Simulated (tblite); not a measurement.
## Geometry relaxation, with input and output: C6H14FNSi

- system: C6H14FNSi
- method: GFN2-xTB geometry optimisation, gas phase (tblite 0.8.0)

It belongs to a series of runs on one base structure; here: H on C replaced by vinyl.

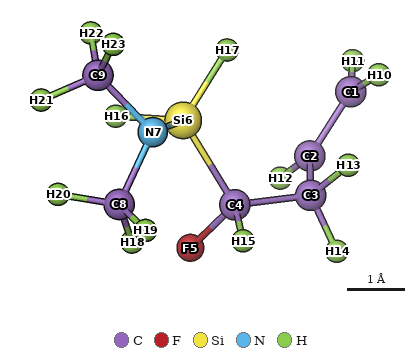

The structure as given in the input (ball-and-stick view, seen at a tilt; atoms are numbered from 1 in the order of the input). Bond lengths as drawn: C–C 1.35 to 1.49 Å, C–F 1.39 Å, C–H 1.07 to 1.13 Å, C–N 1.43 to 1.44 Å, C–Si 1.82 Å, H–Si 1.46 to 1.47 Å and N–Si 1.79 Å.

Key numbers

| quantity | value |
| --- | --- |
| outcome | converged |
| total energy | −798.7841 eV |
| hardware | 1 CPU thread, shared host |
| wall time | 1.4 s |
| peak memory | 0.18 GiB |

Input
```
{"job": {"kind": "relax", "xc": "GFN2-xTB", "basis": "xTB"}, "charge": 0, "multiplicity": 1}
C      3.608300     0.296300     0.572800
C      2.899100    -0.711900     0.011100
C      1.762300    -1.220300     0.800300
C      0.440700    -1.111700     0.113700
F      0.488000    -1.868200    -1.053700
Si    -0.177700     0.549900    -0.286700
N     -1.856000     0.653100     0.314900
C     -2.641300    -0.490800    -0.047800
C     -2.503600     1.824200    -0.219800
H      3.244700     0.650700     1.538800
H      4.452000     0.705300     0.047000
H      3.172100    -1.141500    -0.935100
H      1.695200    -0.687800     1.791200
H      1.957300    -2.277600     1.051000
H     -0.317700    -1.630600     0.779100
H     -0.224500     0.673200    -1.745500
H      0.563700     1.660700     0.334300
H     -1.977700    -1.293700    -0.404400
H     -3.161400    -0.882400     0.867700
H     -3.372100    -0.143100    -0.807300
H     -3.299000     1.553300    -0.942300
H     -1.788400     2.464500    -0.808500
H     -2.968700     2.455400     0.585200
```

The first line tells a small driver script what to run in tblite; the rest is the geometry in Å.

Launch command:
```bash
OMP_NUM_THREADS=1 python <driver script> task.json out
```

Output
```
step      E/eV     max force
  0    -797.62936    2.801
  1    -797.94398    2.374
  2    -798.04954    0.894
  3    -798.12296    0.699
  4    -798.23770    0.620
  5    -798.28088    0.546
  6    -798.34930    0.493
  7    -798.38749    0.377
  8    -798.43258    0.486
  9    -798.47106    0.547
 10    -798.51181    0.458
 11    -798.54901    0.331
 12    -798.58406    0.344
 13    -798.61233    0.377
 14    -798.62922    0.276
 15    -798.64082    0.215
 16    -798.65248    0.178
 17    -798.66086    0.168
 18    -798.66648    0.166
 19    -798.67163    0.159
 20    -798.67698    0.158
 21    -798.68187    0.170
 22    -798.68607    0.128
 23    -798.68924    0.103
 24    -798.69138    0.096
 25    -798.69283    0.087
 26    -798.69383    0.068
 27    -798.69467    0.063
 28    -798.69565    0.065
 29    -798.69673    0.070
 30    -798.69800    0.084
 31    -798.69925    0.085
 32    -798.70029    0.058
 33    -798.70113    0.068
 34    -798.70200    0.068
 35    -798.70302    0.076
 36    -798.70417    0.087
 37    -798.70538    0.086
 38    -798.70664    0.089
 39    -798.70810    0.093
 40    -798.70983    0.103
 41    -798.71167    0.092
 42    -798.71345    0.108
 43    -798.71521    0.102
 44    -798.71714    0.110
 45    -798.71941    0.099
 46    -798.72202    0.107
 47    -798.72460    0.097
 48    -798.72669    0.086
 49    -798.72830    0.090
 50    -798.72975    0.103
 51    -798.73035    0.197
 52    -798.73270    0.109
 53    -798.73443    0.092
 54    -798.73697    0.092
 55    -798.73881    0.105
 56    -798.74161    0.128
 57    -798.74405    0.119
 58    -798.74436    0.177
 59    -798.74694    0.120
 60    -798.74814    0.113
 61    -798.75101    0.057
 62    -798.75154    0.054
 63    -798.75236    0.051
 64    -798.75302    0.047
 65    -798.75392    0.054
 66    -798.75501    0.072
 67    -798.75610    0.070
 68    -798.75711    0.060
 69    -798.75817    0.070
 70    -798.75926    0.076
 71    -798.76027    0.067
 72    -798.76108    0.057
 73    -798.76170    0.053
 74    -798.76229    0.055
 75    -798.76302    0.059
 76    -798.76363    0.056
 77    -798.76421    0.051
 78    -798.76472    0.047
 79    -798.76529    0.054
 80    -798.76598    0.058
 81    -798.76673    0.047
 82    -798.76730    0.041
 83    -798.76767    0.041
 84    -798.76798    0.040
 85    -798.76833    0.037
 86    -798.76869    0.032
 87    -798.76896    0.035
 88    -798.76914    0.039
 89    -798.76928    0.029
 90    -798.76949    0.024
 91    -798.76971    0.024
 92    -798.76988    0.025
 93    -798.77003    0.026
 94    -798.77020    0.027
 95    -798.77046    0.031
 96    -798.77082    0.039
 97    -798.77123    0.040
 98    -798.77166    0.041
 99    -798.77214    0.041
100    -798.77273    0.050
101    -798.77342    0.056
102    -798.77401    0.049
103    -798.77442    0.045
104    -798.77482    0.048
105    -798.77534    0.048
106    -798.77597    0.047
107    -798.77654    0.048
108    -798.77692    0.048
109    -798.77722    0.041
110    -798.77756    0.045
111    -798.77802    0.054
112    -798.77852    0.064
113    -798.77902    0.066
114    -798.77954    0.048
115    -798.78007    0.046
116    -798.78061    0.044
117    -798.78095    0.039
118    -798.78112    0.033
119    -798.78125    0.026
120    -798.78137    0.021
121    -798.78147    0.022
122    -798.78157    0.026
123    -798.78172    0.027
124    -798.78192    0.032
125    -798.78222    0.035
126    -798.78254    0.035
127    -798.78283    0.036
128    -798.78305    0.033
129    -798.78322    0.030
130    -798.78337    0.023
131    -798.78349    0.024
132    -798.78359    0.026
133    -798.78368    0.024
134    -798.78376    0.019
135    -798.78383    0.016
136    -798.78390    0.014
137    -798.78394    0.014
138    -798.78398    0.014
139    -798.78402    0.012
140    -798.78405    0.014
141    -798.78408    0.013
142    -798.78411    0.010
```

Trajectory as extended XYZ (Å, eV, eV/Å), 5 of the 143 frames kept, from step=0 to step=142
```
23
Properties=species:S:1:pos:R:3:forces:R:3 step=0 energy=-797.62936
C     3.6083    0.2963    0.5728   -1.0680  -1.3990  -0.9760
C     2.8991   -0.7119    0.0111    1.2740   2.0310   1.3100
C     1.7623   -1.2203    0.8003    0.2250  -0.6220   1.2950
C     0.4407   -1.1117    0.1137   -0.5400  -2.2940   1.0160
F     0.4880   -1.8682   -1.0537   -0.0900  -0.1660  -0.0940
Si   -0.1777    0.5499   -0.2867   -1.3460   2.4540  -0.1110
N    -1.8560    0.6531    0.3149    1.3040   0.5400  -1.1550
C    -2.6413   -0.4908   -0.0478   -0.5190  -1.1410   0.7510
C    -2.5036    1.8242   -0.2198   -0.0460   1.8480  -0.1000
H     3.2447    0.6507    1.5388    0.6700   0.2090  -0.5090
H     4.4520    0.7053    0.0470    0.0440   0.2460   0.3720
H     3.1721   -1.1415   -0.9351   -0.1870  -0.1060  -0.0350
H     1.6952   -0.6878    1.7912    0.0060  -0.3440  -0.9330
H     1.9573   -2.2776    1.0510   -0.0930   0.0570  -0.1370
H    -0.3177   -1.6306    0.7791    0.6190   0.2120  -0.5730
H    -0.2245    0.6732   -1.7455    0.2590  -0.0060  -0.1320
H     0.5637    1.6607    0.3343   -0.1360  -0.2200  -0.0250
H    -1.9777   -1.2937   -0.4044   -0.7870   0.0910  -0.1570
H    -3.1614   -0.8824    0.8677    0.0520   0.2660  -0.7610
H    -3.3721   -0.1431   -0.8073    0.2770  -1.1920   0.3780
H    -3.2990    1.5533   -0.9423    0.3040   0.3830   0.3900
H    -1.7884    2.4645   -0.8085   -0.6280  -0.3290   0.7730
H    -2.9687    2.4554    0.5852    0.4060  -0.5180  -0.5900
23
Properties=species:S:1:pos:R:3:forces:R:3 step=36 energy=-798.70417
C     3.6217    0.3589    0.5212    0.0130   0.0340  -0.0120
C     2.8693   -0.6253    0.0698    0.0030   0.0210   0.0070
C     1.7744   -1.2549    0.8632   -0.0190  -0.0070   0.0220
C     0.4271   -1.2222    0.1509   -0.0120  -0.0230  -0.0200
F     0.4856   -2.0498   -0.9706    0.0160  -0.0250  -0.0020
Si   -0.1283    0.5251   -0.4212   -0.0400  -0.0040  -0.0300
N    -1.8318    0.6095   -0.2387   -0.0540  -0.0130  -0.0200
C    -2.7462   -0.5003   -0.0956   -0.0050  -0.0070   0.0270
C    -2.5154    1.8788   -0.2499    0.0100   0.0030   0.0200
H     3.4780    0.7686    1.5071   -0.0040   0.0200   0.0230
H     4.4132    0.7946   -0.0607    0.0460   0.0100  -0.0540
H     3.0251   -1.0404   -0.9157   -0.0170   0.0090  -0.0210
H     1.6537   -0.7355    1.8139    0.0140   0.0070   0.0480
H     2.0425   -2.2965    1.0710   -0.0220  -0.0320  -0.0290
H    -0.3096   -1.7004    0.8064   -0.0230   0.0180   0.0080
H     0.3317    0.7116   -1.8074   -0.0100  -0.0350   0.0320
H     0.4905    1.5363    0.4442   -0.0110  -0.0110   0.0310
H    -2.2375   -1.4426   -0.2761   -0.0200   0.0310  -0.0170
H    -3.1787   -0.5170    0.9118   -0.0080  -0.0050  -0.0010
H    -3.5729   -0.4100   -0.8095    0.0850  -0.0140  -0.0130
H    -3.3310    1.8767   -0.9808    0.0530  -0.0090  -0.0160
H    -1.8187    2.6688   -0.5118    0.0020   0.0090   0.0400
H    -2.9473    2.0929    0.7343    0.0030   0.0230  -0.0250
23
Properties=species:S:1:pos:R:3:forces:R:3 step=71 energy=-798.76027
C     3.5709    0.4330    0.3720    0.0150  -0.0150  -0.0280
C     2.7959   -0.5656   -0.0050   -0.0120   0.0180   0.0010
C     1.8383   -1.2720    0.8952   -0.0080  -0.0150   0.0000
C     0.4295   -1.2824    0.3099   -0.0090  -0.0250   0.0140
F     0.4158   -2.1599   -0.7766   -0.0300   0.0010   0.0000
Si   -0.1424    0.4427   -0.3019    0.0070   0.0010   0.0150
N    -1.8319    0.5958   -0.0343   -0.0270  -0.0480  -0.0240
C    -2.7910   -0.4768   -0.1902   -0.0200   0.0020  -0.0150
C    -2.4468    1.8922   -0.1869   -0.0160  -0.0090   0.0280
H     3.5793    0.7920    1.3888   -0.0120   0.0120  -0.0280
H     4.2369    0.9228   -0.3162    0.0470   0.0200   0.0090
H     2.8062   -0.9211   -1.0260    0.0240  -0.0060   0.0020
H     1.8120   -0.7855    1.8717   -0.0390  -0.0210  -0.0170
H     2.1640   -2.3096    1.0302    0.0080   0.0100   0.0060
H    -0.2520   -1.7354    1.0376   -0.0300   0.0190   0.0250
H     0.3250    0.5481   -1.6939   -0.0090   0.0110   0.0000
H     0.4702    1.4783    0.5332   -0.0060   0.0180   0.0050
H    -2.2925   -1.4428   -0.1759    0.0040   0.0610   0.0040
H    -3.5219   -0.4433    0.6264    0.0510   0.0080  -0.0430
H    -3.3391   -0.3865   -1.1363    0.0470  -0.0100   0.0280
H    -2.8350    2.0420   -1.2020    0.0260  -0.0140   0.0340
H    -1.7171    2.6692    0.0217   -0.0050  -0.0150  -0.0150
H    -3.2792    1.9920    0.5143   -0.0050  -0.0050  -0.0020
23
Properties=species:S:1:pos:R:3:forces:R:3 step=106 energy=-798.77597
C     3.5452    0.4055    0.2563    0.0180   0.0000  -0.0010
C     2.7922   -0.6374   -0.0357   -0.0140   0.0240  -0.0290
C     1.8373   -1.2790    0.9153    0.0360   0.0160   0.0010
C     0.4033   -1.2212    0.4012    0.0140   0.0060   0.0080
F     0.2698   -2.1383   -0.6416   -0.0110  -0.0330  -0.0310
Si   -0.1203    0.5092   -0.2349    0.0130  -0.0010   0.0150
N    -1.8208    0.5967   -0.0163    0.0060  -0.0030  -0.0050
C    -2.7194   -0.4988   -0.3092    0.0190   0.0400  -0.0090
C    -2.4780    1.8765   -0.1149    0.0020  -0.0300  -0.0090
H     3.5320    0.8540    1.2359   -0.0040   0.0140   0.0100
H     4.2147    0.8484   -0.4606    0.0110  -0.0070  -0.0070
H     2.8210   -1.0789   -1.0219    0.0020  -0.0170  -0.0150
H     1.8727   -0.7751    1.8813   -0.0030   0.0110   0.0200
H     2.1182   -2.3281    1.0554   -0.0120  -0.0050   0.0140
H    -0.2677   -1.5892    1.1853   -0.0070  -0.0290   0.0180
H     0.3856    0.6465   -1.6103    0.0110  -0.0160   0.0100
H     0.4403    1.5534    0.6261   -0.0110  -0.0220   0.0070
H    -2.2014   -1.4481   -0.2153   -0.0050   0.0140  -0.0080
H    -3.5576   -0.4788    0.3927   -0.0040  -0.0190   0.0060
H    -3.1226   -0.4263   -1.3252   -0.0090   0.0050  -0.0030
H    -2.8311    2.0742   -1.1334   -0.0190  -0.0010   0.0120
H    -1.7824    2.6611    0.1647   -0.0050   0.0250   0.0110
H    -3.3357    1.9005    0.5611   -0.0270   0.0250  -0.0130
23
Properties=species:S:1:pos:R:3:forces:R:3 step=142 energy=-798.78411
C     3.5458    0.3760    0.1237    0.0030  -0.0020   0.0010
C     2.7873   -0.6868   -0.0654   -0.0050   0.0000   0.0000
C     1.8594   -1.2544    0.9582   -0.0020  -0.0020   0.0000
C     0.4077   -1.2144    0.4893   -0.0030   0.0060   0.0010
F     0.2497   -2.1363   -0.5471    0.0020   0.0040  -0.0030
Si   -0.1286    0.5229   -0.1202    0.0020   0.0080  -0.0030
N    -1.8404    0.5952   -0.0108    0.0060   0.0000  -0.0030
C    -2.7048   -0.4865   -0.4280    0.0040  -0.0060   0.0020
C    -2.5089    1.8714   -0.0786    0.0000  -0.0070  -0.0040
H     3.5503    0.9066    1.0619    0.0040   0.0010  -0.0010
H     4.1994    0.7564   -0.6424    0.0010  -0.0030   0.0010
H     2.7964   -1.2093   -1.0124   -0.0030  -0.0020   0.0010
H     1.9291   -0.6897    1.8886   -0.0030   0.0040  -0.0030
H     2.1361   -2.2951    1.1577    0.0010  -0.0010   0.0010
H    -0.2365   -1.5877    1.2941   -0.0030  -0.0040  -0.0010
H     0.4635    0.7175   -1.4534   -0.0020   0.0000   0.0020
H     0.3618    1.5298    0.8237    0.0020  -0.0020  -0.0020
H    -2.1726   -1.4313   -0.3876    0.0030  -0.0010  -0.0010
H    -3.5731   -0.5400    0.2348   -0.0020   0.0000   0.0030
H    -3.0659   -0.3375   -1.4517   -0.0010  -0.0030   0.0010
H    -2.8162    2.1131   -1.1023    0.0010   0.0030  -0.0050
H    -1.8421    2.6525    0.2731    0.0000   0.0020   0.0100
H    -3.4023    1.8545    0.5506   -0.0060   0.0020   0.0010
```

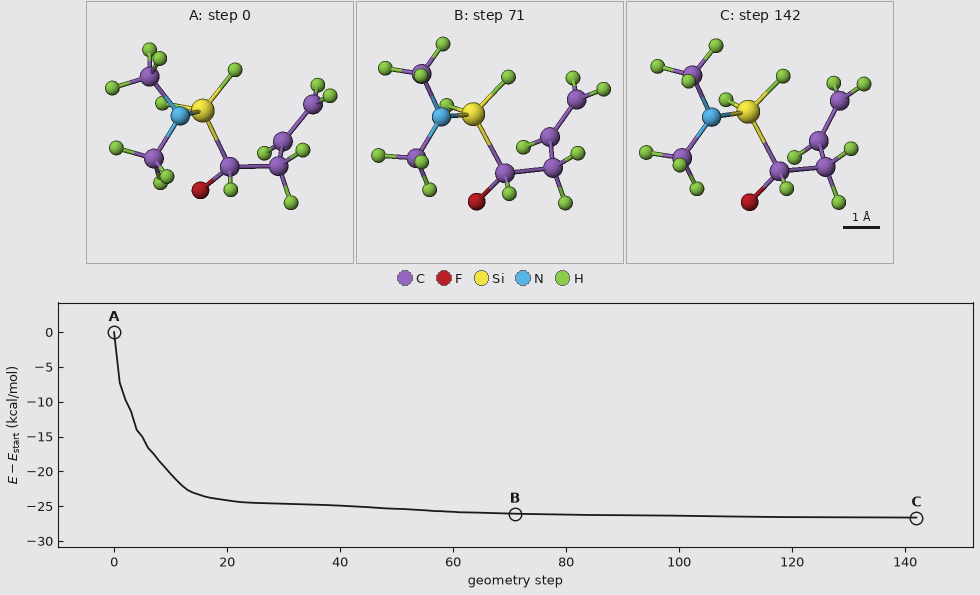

Frames of the relaxation (ball-and-stick view, seen at a tilt) above the curves, on which the letters mark them (steps are counted from 0).

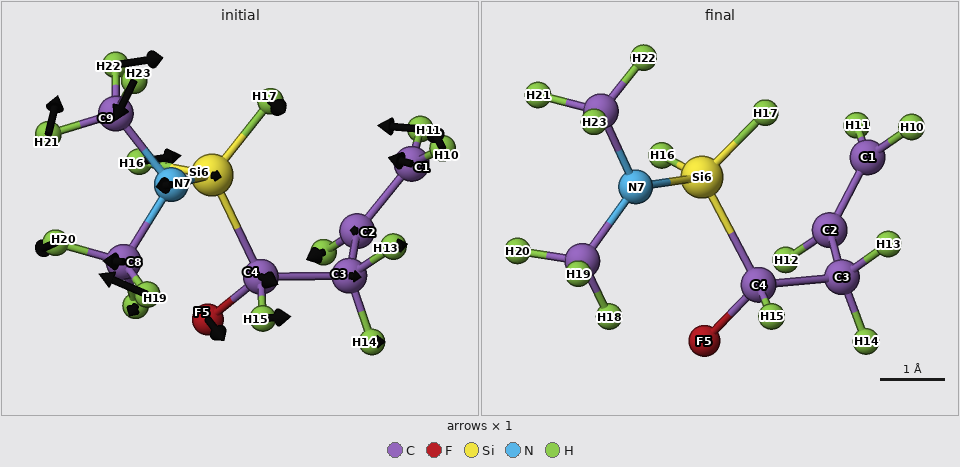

Before (left) and after (right) the relaxation, at one scale (ball-and-stick view, seen at a tilt). The black arrows give the displacements, at true length. The energy falls by 26.6 kcal/mol in 142 geometry steps. Largest force component: 2.5 eV/Å at the start, 0.01 eV/Å at the end. The largest move after the best rigid fit is that of H22, 1.06 Å. By element the largest moves are H 1.06 Å, F 0.64 Å, C 0.45 Å, N 0.34 Å, Si 0.17 Å. Among the contacts that change: C4–Si6 1.818 → 1.918 Å, Si6–N7 1.786 → 1.717 Å, C4–H15 1.135 → 1.096 Å, C3–H13 1.127 → 1.091 Å. Among the angles that change: Si6–N7–C8 112.5° → 123.1°, Si6–N7–C9 110.1° → 119.8°, N7–Si6–H16 107.5° → 117.0°. (Atoms are counted from 1 in the order of the input.)

Hardware: one thread of Arm Neoverse V1. The machine was shared with other jobs.
